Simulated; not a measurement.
# Band gap in an electric field: puckered GeS bilayer, AB

Runs of a puckered GeS bilayer, AB, by PBE; each point is a run of its own.

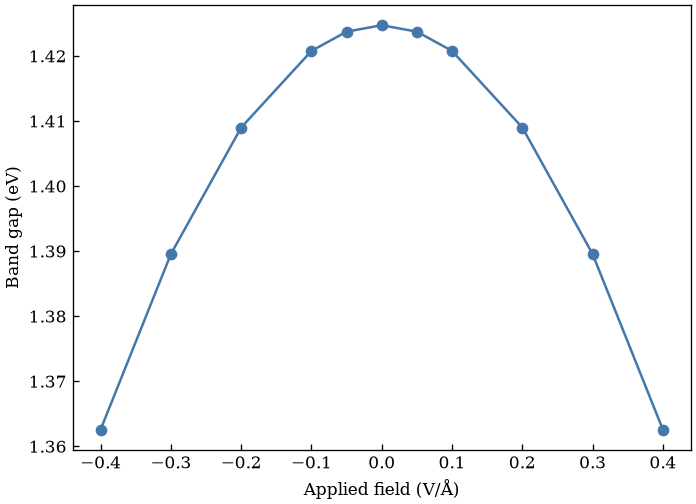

Without a field the gap is 1.42 eV; at 0.4 V/Å it is 1.36 eV.

| Applied field (V/Å) | Band gap (eV) |
| --- | --- |
| −0.4 | 1.36 |
| −0.3 | 1.39 |
| −0.2 | 1.41 |
| −0.1 | 1.42 |
| −0.05 | 1.42 |
| 0 | 1.42 |
| 0.05 | 1.42 |
| 0.1 | 1.42 |
| 0.2 | 1.41 |
| 0.3 | 1.39 |
| 0.4 | 1.36 |

Values given without a source come from calculations.

Measured cost of this study's runs, whether or not they are used above (PBE-D3(BJ), GeS, 8 atoms, k-mesh 10×12×1, cutoff 420 eV), all on 4 threads of AMD EPYC 9R14 (Zen 4), shared host:

| run | runs | wall time |
| --- | --- | --- |
| SCF, bands and DOS | 1 | 25 s |
| SCF and bands | 10 | 27 to 30 s each |
